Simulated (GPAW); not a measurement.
# Near-edge structure at the Cl K edge of KCaCl3 (Cm), part 2 of 4

Wanted: the Cl K-edge spectrum of KCaCl3 (Cm), site by site, with its photon-energy scale.

GPAW 26.7.0; X-ray absorption from dipole matrix elements to empty bands, plane-wave PAW LDA.

So far. Step 2 (The field without a hole): The mesh shows a gap of 4.34 eV, so the hole is first treated in a charged cell, without the excited electron. Step 3 (Spectrum without a core hole, Cl atom 3): Main maxima below 24 eV (height): 2.0 eV (1.35), 4.5 eV (1.92), 6.6 eV (1.33), 9.7 eV (0.98), 15.4 eV (1.52) and 21.2 eV (0.94). A K edge sees empty p states on the absorber.

**4. Spectrum without a core hole, Cl atom 4**

Without a hole the spectrum is the empty density of states of the right symmetry on the absorber, weighted by matrix elements. It needs only the small cell and serves as the baseline. The data set with a hole of occupation 0 only carries the core orbital.

The absorber has 2 Ca at 2.70 Å (linear, site symmetry m).

The input, xas.py:

```python
import numpy as np
from ase import Atoms
from ase.parallel import parprint, paropen
from gpaw import GPAW, PW, FermiDirac, Mixer, MixerDif, setup_paths
from gpaw.test import gen
setup_paths.insert(0, '.')
gen('Cl', name='nch1s', xcname='LDA', corehole=(1, 0, 0), write_xml=True)
from gpaw.mpi import world
world.barrier()

atoms = Atoms('CaKCl3',
    cell=[[3.822865, -3.824314, 0],
     [3.822865, 3.824314, 0],
     [-0.000528, 0, 5.406517]],
    scaled_positions=[[0.497894, 0.497894, 0.485213],
     [0.998047, 0.998047, 0.999985],
     [0.999421, 0.495523, 0.482776],
     [0.507289, 0.507289, 0.985141],
     [0.495523, 0.999421, 0.482776]],
    pbc=True)
atoms.calc = calc = GPAW(legacy_gpaw=True, mode=PW(430), xc='LDA', setups={3: 'nch1s'},
    kpts={'size': (4, 4, 4), 'gamma': True}, occupations=FermiDirac(0.02),
    charge=0, mixer=Mixer(0.1, 5, 50), maxiter=150,
    convergence={'density': 0.0001}, txt='scf.txt')
energy = atoms.get_potential_energy() + calc.get_reference_energy()
ef = calc.get_fermi_level()
out = dict(energy=energy, fermi=ef, forces=atoms.get_forces().tolist())
parprint(f'all-electron energy {energy:.4f} eV, Fermi level {ef:.4f} eV')
ev = np.array([[calc.get_eigenvalues(k, s) for k in range(len(calc.get_ibz_k_points()))] for s in range(calc.get_number_of_spins())])
out['homo'], out['lumo'], out['counts'] = ev[ev < ef].max(), ev[ev > ef].min(), sorted(set((ev < ef).sum((0, 2)).tolist()))
out['filled'] = (ev[:, 0] < ef).sum(1).tolist()

from ase.units import Ha
from gpaw.xas import dipole_matrix_elements
nb = int(calc.get_number_of_electrons() / 2) + 97
top, nb = nb, nb + 8 + nb // 12
nscf = calc.fixed_density(kpts={'size': (3, 3, 3), 'gamma': True}, nbands=nb,
    convergence={'bands': top, 'eigenstates': 1e-5}, maxiter=60, txt='nscf.txt')
cell = atoms.cell.array
ops = [cell.T @ U.T @ np.linalg.inv(cell.T) for U in nscf.wfs.kd.symmetry.op_scc]
filled = [20]  # bands filled in the ground state, by spin
E = np.arange(-25, 34, 0.1)
fwhm = np.interp(E, [4, 25], [0.9, 3.5])
Y, X, zero, highest = 0, 0, 1e9, 1e9
for spin in range(nscf.get_number_of_spins()):
    wfs = nscf.wfs
    A = dipole_matrix_elements(wfs.setups[3])
    eps = np.zeros((wfs.kd.nibzkpts, nb))
    d = np.zeros((3, A.shape[1], wfs.kd.nibzkpts, nb), complex)
    for kpt in wfs.kpt_u:
        if kpt.s == spin and 3 in kpt.P_ani:
            eps[kpt.k] = kpt.eps_n * Ha
            d[:, :, kpt.k] = (kpt.weight * wfs.nspins / 2) ** 0.5 * np.inner(A, kpt.P_ani[3])
    world.sum(eps)
    world.sum(d)
    T = np.einsum('amkn,bmkn->abkn', d, d.conj()).real
    T = sum(np.einsum('ai,ijkn,bj->abkn', R, T, R) for R in ops) / len(ops)
    empty = np.ones_like(eps, bool) & (np.arange(nb) >= filled[spin])
    zero, highest = min(zero, eps[empty].min()), min(highest, eps[:, top - 1].min())
    lines = [(eps, T, empty)] if spin == 0 else lines + [(eps, T, empty)]
for eps, T, empty in lines:
    f = np.einsum('aakn->akn', T).reshape(3, -1)
    x = eps.ravel() - zero
    w = np.interp(x, E, fwhm) / 2.35482
    g = np.exp(-0.5 * ((E[:, None] - x) / w) ** 2) / (w * (2 * np.pi) ** 0.5)
    Y = Y + (f * empty.ravel()) @ g.T
    X = X + (f * ~empty.ravel()) @ g.T
out.update(E=E.round(2).tolist(), xas=Y.tolist(), xes=X.tolist(), zero=zero, valid=highest - zero, nk=len(eps), nb=nb)
for i in range(0, len(E), 10):
    parprint(f'{E[i]:7.2f}', *(f'{v:10.3e}' for v in Y[:, i]))
import json
with paropen('out.json', 'w') as f:
    json.dump(out, f)
```

Started as:

```bash
$ OMP_NUM_THREADS=1 mpirun -n 4 gpaw python xas.py
```

Numbers of over 12 decimals in the logs are rounded to 6 here.

What it wrote:

```text
Input parameters:
  convergence: {density: 0.0001}
  kpts: {gamma: True,
         size: (4, 4, 4)}
  maxiter: 150
  mixer: {backend: pulay,
          beta: 0.1,
          method: separate,
          nmaxold: 5,
          weight: 50}
  mode: {ecut: 430.0,
         name: pw}
  occupations: {fixmagmom: False,
                name: fermi-dirac,
                width: 0.02}
  setups: {3: nch1s}

Initialize ...

[...]
*p    :     0.680261
*d    :     0.000000
--------------------------------

Diagonalizing with gridspacing h=0.050

state   all-electron     PAW
-------------------------------
3s:      -0.760282    -0.760987
3p:      -0.319739    -0.320416
*d:                    0.046341
*f:                    0.076040
-------------------------------
all-electron energy -72385.7514 eV, Fermi level 1.4451 eV
[...]
32.00  2.200e-06  2.205e-06  2.038e-06
  33.00  2.076e-06  2.076e-06  1.714e-06
[key lines of the parts left out:]
Converged after 15 iterations.
Dipole moment: (0.801550, -0.000000, 4.762520) |e|*Ang
Free energy:    -21.279624
Fermi level: 1.44513
```

Run time: 30 s. Hardware: 4 MPI ranks of Arm Neoverse V2, shared host; peak memory 0.25 GiB; 2 min of CPU time.

The Cl K spectrum, Cl atom 4, no core hole (energy from the lowest empty level; intensity scaled to a mean of 1 over the first 20 eV; polarised curves are means over the symmetry-equivalent atoms):

| E (eV) | isotropic | ε ∥ x | ε ∥ z |
| --- | --- | --- | --- |
| -2.0 | 0.00 | 0.00 | 0.00 |
| -0.5 | 0.00 | 0.00 | 0.00 |
| 1.0 | 0.23 | 0.31 | 0.06 |
| 2.5 | 0.95 | 1.39 | 0.08 |
| 4.0 | 1.64 | 1.22 | 2.47 |
| 5.5 | 1.40 | 1.28 | 1.67 |
| 7.0 | 1.14 | 0.26 | 2.90 |
| 8.5 | 0.68 | 0.51 | 1.04 |
| 10.0 | 0.96 | 1.05 | 0.76 |
| 11.5 | 0.77 | 0.91 | 0.49 |
| 13.0 | 0.55 | 0.63 | 0.41 |
| 14.5 | 1.28 | 1.49 | 0.86 |
| 16.0 | 1.44 | 1.52 | 1.30 |
| 17.5 | 1.02 | 1.04 | 1.00 |
| 19.0 | 0.79 | 0.86 | 0.66 |
| 20.5 | 0.91 | 0.90 | 0.92 |
| 22.0 | 0.91 | 0.85 | 1.03 |
| 23.5 | 0.82 | 0.78 | 0.88 |
| 25.0 | 0.89 | 0.85 | 0.98 |
| 26.5 | 1.22 | 1.09 | 1.50 |
| 28.0 | 1.42 | 1.26 | 1.73 |
| 29.5 | 1.23 | 1.13 | 1.44 |
| 31.0 | 1.07 | 1.04 | 1.13 |

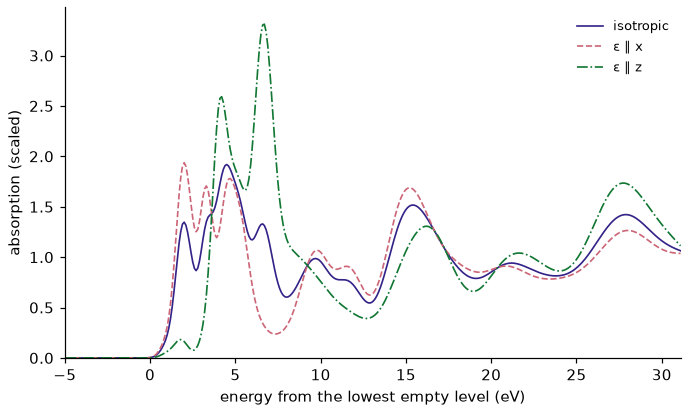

The Cl K edge, Cl atom 4, no core hole: main maxima at 2.0, 4.5 and 15.4 eV.

Main maxima below 24 eV (height): 2.0 eV (1.35), 4.5 eV (1.92), 6.6 eV (1.33), 9.7 eV (0.99), 15.4 eV (1.52) and 21.2 eV (0.94). 

The same matrix elements for filled bands give the Cl K emission of Cl atom 4 (ground-state approximation; energy from the lowest empty level, largest value 1):

| E (eV) | emission |
| --- | --- |
| -24.0 | 0.00 |
| -22.5 | 0.00 |
| -21.0 | 0.00 |
| -19.5 | 0.00 |
| -18.0 | 0.00 |
| -16.5 | 0.00 |
| -15.0 | 0.00 |
| -13.5 | 0.00 |
| -12.0 | 0.00 |
| -10.5 | 0.00 |
| -9.0 | 0.00 |
| -7.5 | 0.01 |
| -6.0 | 0.74 |
| -4.5 | 0.70 |
| -3.0 | 0.00 |
| -1.5 | 0.00 |
| 0.0 | 0.00 |
| 1.5 | 0.00 |
| 3.0 | 0.00 |

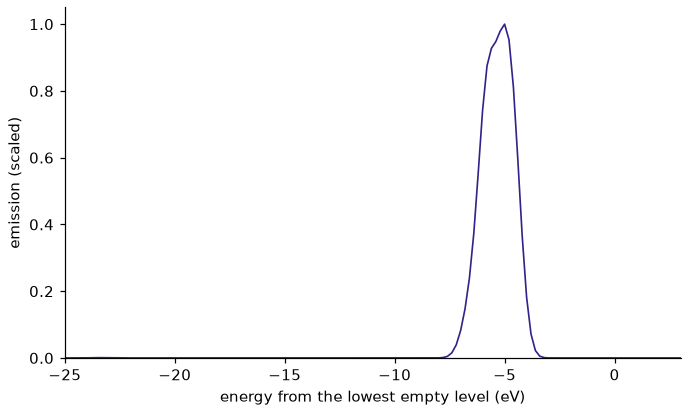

X-ray emission from the filled bands.

Emission maxima: -5.0 eV (1.00).

**5. Supercell without a hole, the energy reference**

The photon energy needs a difference of total energies, so the cell and mesh of the coming hole run are first run without a hole.

The input, scf.py:

```python
import numpy as np
from ase import Atoms
from ase.parallel import parprint, paropen
from gpaw import GPAW, PW, FermiDirac, Mixer, MixerDif, setup_paths
from gpaw.test import gen
setup_paths.insert(0, '.')
gen('Cl', name='nch1s', xcname='LDA', corehole=(1, 0, 0), write_xml=True)
from gpaw.mpi import world
world.barrier()

atoms = Atoms('Ca2K2Cl6',
    cell=[[-7.64573, 0, 0],
     [3.822337, -3.824314, 5.406517],
     [3.822337, 3.824314, 5.406517]],
    scaled_positions=[[0.7447125, 0.2426065, 0.2426065],
     [0.2447125, 0.7426065, 0.7426065],
     [0.5019455, 0.4999925, 0.4999925],
     [0.0019455, 0.9999925, 0.9999925],
     [0.493916, 0.493337, 0.989439],
     [0.993916, 0.993337, 0.489439],
     [0.9852815, 0.4925705, 0.4925705],
     [0.4852815, 0.9925705, 0.9925705],
     [0.493916, 0.989439, 0.493337],
     [0.993916, 0.489439, 0.993337]],
    pbc=True)
atoms.calc = calc = GPAW(legacy_gpaw=True, mode=PW(430), xc='LDA', setups={4: 'nch1s'},
    kpts={'size': (2, 2, 2), 'gamma': True}, occupations=FermiDirac(0.02),
    charge=0, mixer=Mixer(0.1, 5, 50), maxiter=150,
    convergence={'density': 0.0001}, txt='scf.txt')
energy = atoms.get_potential_energy() + calc.get_reference_energy()
ef = calc.get_fermi_level()
out = dict(energy=energy, fermi=ef, forces=atoms.get_forces().tolist())
parprint(f'all-electron energy {energy:.4f} eV, Fermi level {ef:.4f} eV')
ev = np.array([[calc.get_eigenvalues(k, s) for k in range(len(calc.get_ibz_k_points()))] for s in range(calc.get_number_of_spins())])
out['homo'], out['lumo'], out['counts'] = ev[ev < ef].max(), ev[ev > ef].min(), sorted(set((ev < ef).sum((0, 2)).tolist()))
out['filled'] = (ev[:, 0] < ef).sum(1).tolist()
import json
with paropen('out.json', 'w') as f:
    json.dump(out, f)
```

Started as:

```bash
$ OMP_NUM_THREADS=1 mpirun -n 4 gpaw python scf.py
```

What it wrote:

```text
Input parameters:
  convergence: {density: 0.0001}
  kpts: {gamma: True,
         size: (2, 2, 2)}
  maxiter: 150
  mixer: {backend: pulay,
          beta: 0.1,
          method: separate,
          nmaxold: 5,
          weight: 50}
  mode: {ecut: 430.0,
         name: pw}
  occupations: {fixmagmom: False,
                name: fermi-dirac,
                width: 0.02}
  setups: {4: nch1s}

Initialize ...

[...]
3s(2) :    -0.760282     1.143215
*s    :     0.239718
3p(5) :    -0.319739     1.008389
*p    :     0.680261
*d    :     0.000000
--------------------------------

Diagonalizing with gridspacing h=0.050

state   all-electron     PAW
-------------------------------
3s:      -0.760282    -0.760987
3p:      -0.319739    -0.320416
*d:                    0.046341
*f:                    0.076040
-------------------------------
all-electron energy -144771.4854 eV, Fermi level 1.4451 eV
[key lines of the parts left out:]
Converged after 15 iterations.
Dipole moment: (-0.396803, 0.000000, 18.399332) |e|*Ang
Free energy:    -42.541942
Fermi level: 1.44511
```

The job ended after 16 s (4 MPI ranks; peak memory 0.28 GiB; 66 s of CPU time).

Reference energy: -144771.485 eV with the cores included.

[end of part 2 of 4]

[Banner, clock and machine lines of the logs are left out without a mark of their own.]

[Logs are printed without paths, hosts, clocks, repeated set-up lines and the standing remarks that a program may print on its own settings, such as how far it seeks lower states.]

[Hosts, paths, dates, database ids (printed as entryN), source tags and the programs' standing remarks are cut or masked in the printed files.]

[Lists of maxima count a maximum above −3 eV only where it reaches 4 % of the highest in the window and stands out from its surroundings by 2 % of it (1.5 % where it reaches 55 %); shoulders and weaker maxima are passed over, and of the rest the first, up to two pre-edge ones and the few strongest are named.]
